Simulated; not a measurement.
```sh
dft run in.yaml --threads 2 --pin off --events-out ev --progress --plain --max-ram 4352MiB
```

```yaml
crystal:
  periodic: [false, false, false]
  atoms:
    - {symbol: C, position_ang: [0.266791, -0.414154, -0.407762]}
    - {symbol: Si, position_ang: [0.053113, 0.156585, 1.337062]}
    - {symbol: F, position_ang: [-1.121884, 1.253670, 1.143491]}
    - {symbol: H, position_ang: [0.010185, 0.200415, -1.271131]}
    - {symbol: H, position_ang: [0.892662, -1.271818, -0.650717]}
basis:
  gaussian: {orbitals: def2-TZVPP}
magnetization: {spin_polarized: true, initial_magnetization: 1}
hamiltonian: {xc: pbe, dispersion: d4}
```

Describe the molecule in this file.

Formula CH₂FSi. The point group is C1. It is an open-shell species. Coordination: 1 C trigonal planar; 1 Si bent.

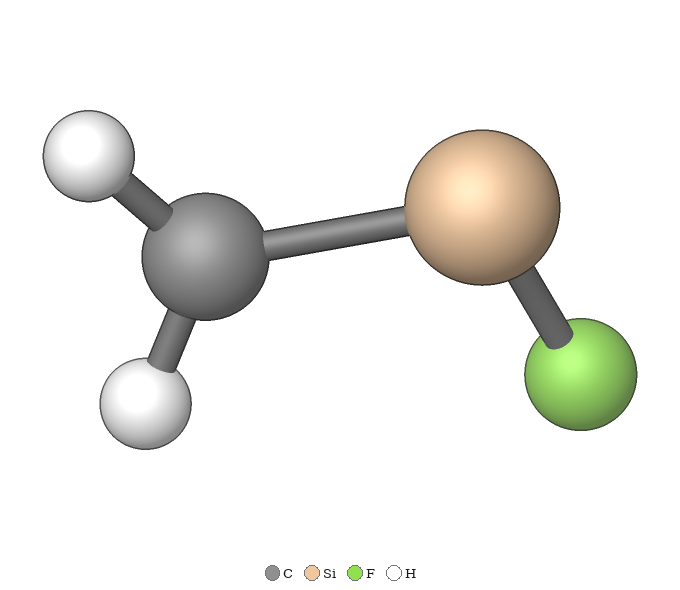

Cost: the PBE-D4/def2-TZVPP run behind this (5 atoms in its input) needed 2.9 s (wall time) on 2 threads of Arm Neoverse V2. The host was shared, and the program was a development build.
